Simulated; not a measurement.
## Electronic structure of CH5AlO2S in real space

```xyz
10

Al   -1.1188   -0.4279    0.7121
O    -0.1335    0.3678   -0.5845
C     1.2516    0.4990   -0.8690
S    -2.0351    1.3916    1.1344
H    -0.7590    1.2586   -0.1078
O    -0.8012   -2.0616    0.9529
H     1.7607    1.0371   -0.0650
H     1.3728    1.0446   -1.8052
H     1.6892   -0.4945   -0.9727
H    -1.2268   -2.6147    1.6050
```

A transition-state structure; geometry: PBE0-D4/def2-TZVP.

All numbers below come from RKS PBE0-D4/def2-TZVPP.

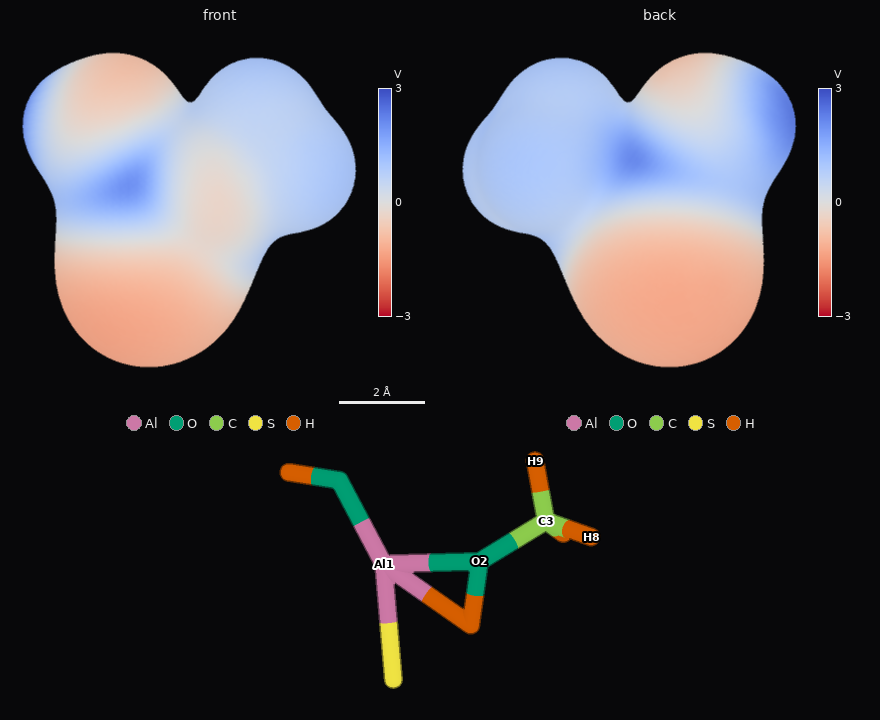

Figure 1. The electrostatic potential painted on the density surface at 0.001 e/bohr³, seen from the front and from behind; red is negative and blue positive. The bare structure is drawn below in the same view.

Question: Describe the electrostatic potential map.

Answer: The most negative region (about −1.3 V) lies over S4, the most positive (about +2.2 V) over H10.

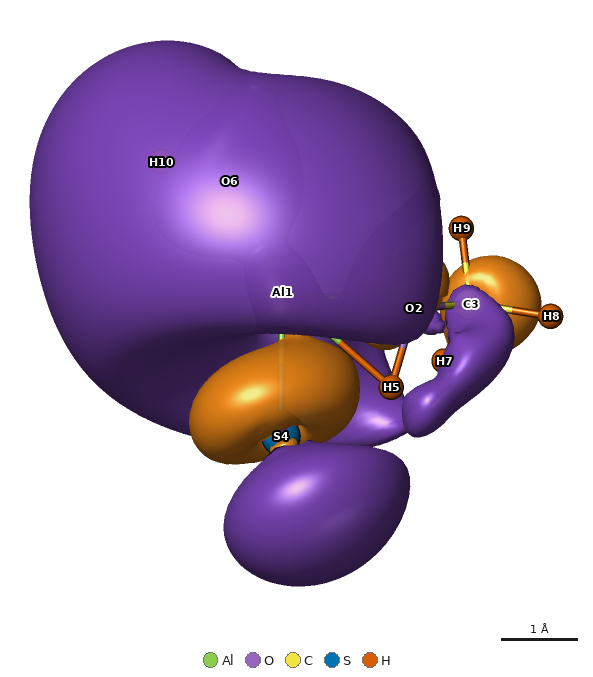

Figure 2. The LUMO at ±0.05 Å⁻³ᐟ² (orange and purple are the two phases), seen at a tilt.

Question: Describe this orbital and give its energy.

Answer: Its weight (Hirshfeld) is mainly on Al1 (about 55 %), S4 (about 15 %), O6 (about 10 %) and H10 (about 10 %). Its energy is −0.85 eV.

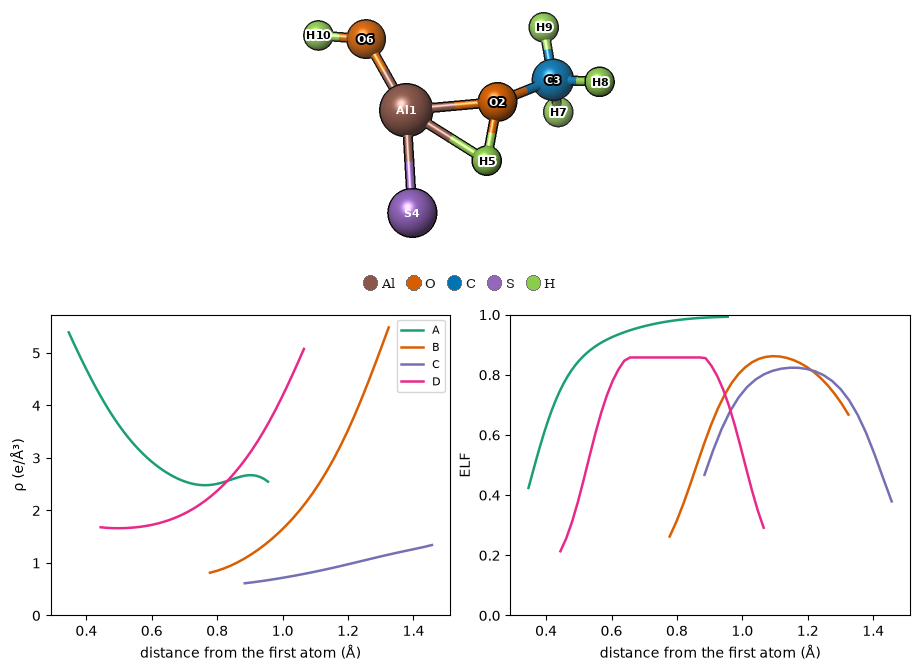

Figure 3. Electron density and ELF along straight lines between neighbouring atoms. The curves leave out the atomic cores. The structure is drawn too.

Question: Which curve belongs to which contact (Al–O, Al–S, C–O and O–H)? The first atom named is at distance zero.

Answer: Curve A: O–H (0.96 Å): the density is about 3.8 e/Å³ at the midpoint; the ELF climbs to about 1 towards the hydrogen, as it does in any bond to H: a covalent bond by its length. Curve B: Al–O (1.68 Å): ρ at the midpoint is about 0.95 e/Å³; the ELF peaks at about 0.85 in the valence shell of O, 0.6 Å from its nucleus, and is about 0.45 at the midpoint. Curve C: Al–S (2.08 Å): the density is about 0.76 e/Å³ at the midpoint; the ELF peaks at about 0.80 in the valence shell of S, 0.9 Å from its nucleus, and is about 0.80 at the midpoint. Curve D: C–O (1.42 Å): ρ at the midpoint is about 2 e/Å³, with its minimum of 1.7 e/Å³ about 0.5 Å from C; the ELF peaks at about 0.85 between the atoms; a shared but strongly polarised pair.

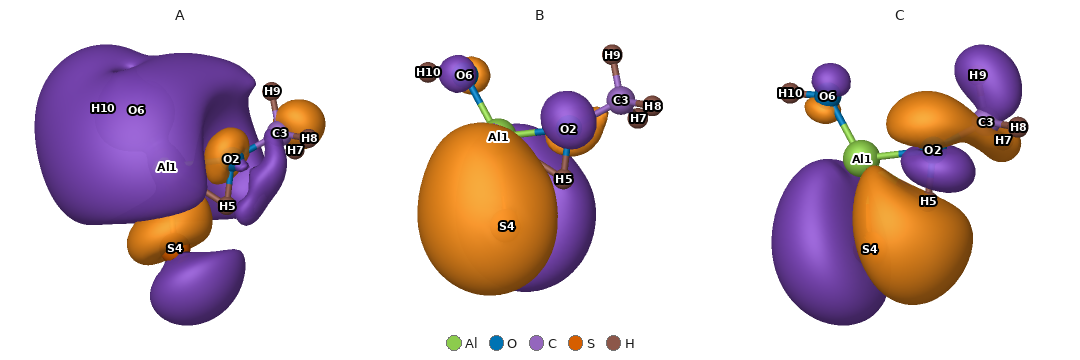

Figure 4. Three frontier orbitals at ±0.05 Å⁻³ᐟ² (orange and purple are the two phases), in no order.

Question: Order the three orbitals by energy and name them.

Answer: C is the HOMO−1 (−6.98 eV). By Hirshfeld shares it lies mainly on S4 (about 65 %), O2 (about 15 %) and H5 (about 5 %); largely a lone pair of S4. B is the HOMO (−6.63 eV). It lies mainly on S4 (about 80 %) and Al1 (about 15 %); largely a lone pair of S4. A is the LUMO (−0.85 eV). Its weight (Hirshfeld) is mainly on Al1 (about 55 %), S4 (about 15 %), O6 (about 10 %) and H10 (about 10 %).

Question: What is the HOMO–LUMO gap?

Answer: 5.78 eV between the orbital energies.

Run time: the PBE0-D4/def2-TZVPP run behind this (10 atoms in its input) took 6.5 s of wall time on 4 threads of Intel Xeon at 2.5 GHz. Command: `dft run in.yaml --threads 4 --pin off --events-out ev --progress --plain --max-ram 9574MiB`. The host was shared, and the program was a development build.
